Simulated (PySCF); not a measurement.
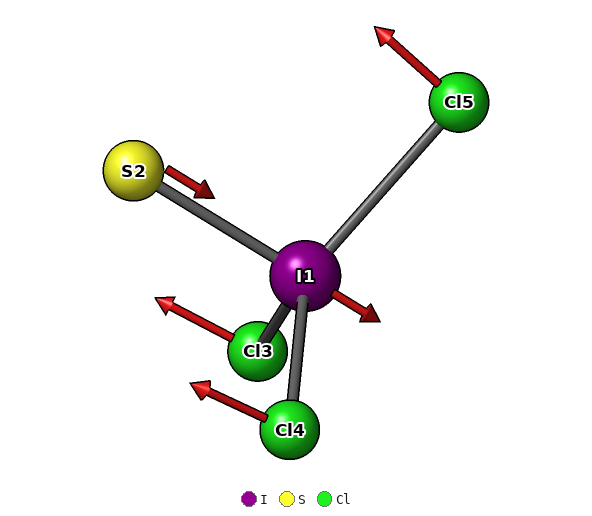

The arrows show one normal mode. Harmonic vibrations computed with RKS-based PBE0, I def2-TZVP with ECP28, S def2-TZVP, Cl def2-TZVP; scalar-relativistic core potentials; density fitting (PySCF 2.14.0) at a stationary point of the same level. It is a saddle point of order 2.

Describe the motion.

Answer. Mostly Cl–I–S bending.

Estimate its harmonic wavenumber.

Answer. 112 cm⁻¹, symmetry a1 in C3v, infrared intensity 7.9 km/mol; it is mode 3 of 9 counted from the lowest.

This isn't the lowest structure that the search found: a singlet minimum of Cs symmetry lies 29 kJ/mol lower at the level of the geometry.

Timing: one of the runs behind this, made with PySCF (5 atoms in its input), took 1.8 min on 4 threads of Arm Neoverse V2. The host was shared, so the time is rough.
